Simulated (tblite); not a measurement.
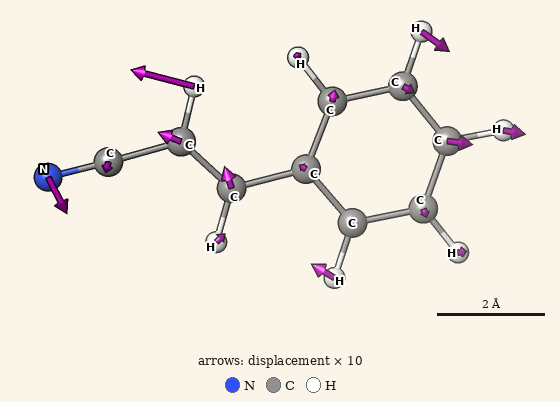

A relaxation of C9H7N. The starting structure is drawn; purple arrows show the displacements, 10 times their true length. The two geometries are superimposed by the best rigid fit.

The picture is a ball-and-stick view, seen at a tilt.

Method: tblite 0.8.0, GFN2-xTB geometry optimisation, gas phase. 

Question: What did the optimiser do to the structure, and how much energy did it gain?

Answer: The energy falls by 0.180 eV in 35 geometry steps. The atom that moves furthest after the best rigid fit is an H atom (0.13 Å). Largest moves by element: H 0.13 Å, N 0.08 Å, C 0.05 Å. Some distances before and after: C–C 1.432 → 1.403 Å, C–N 1.176 → 1.148 Å, C–C 1.362 → 1.386 Å, C–H 1.066 → 1.084 Å. Bond angles that change, for instance: C–C–H 118.7° → 115.3°, C–C–C 123.5° → 126.5°, C–C–H 122.8° → 120.0°.

Timing: the GFN2-xTB geometry optimisation behind this (17 atoms in its input) needed 0.23 s of wall time on one thread of Arm Neoverse V1, with a peak memory of 0.18 GiB. The host was shared, so the time is rough.
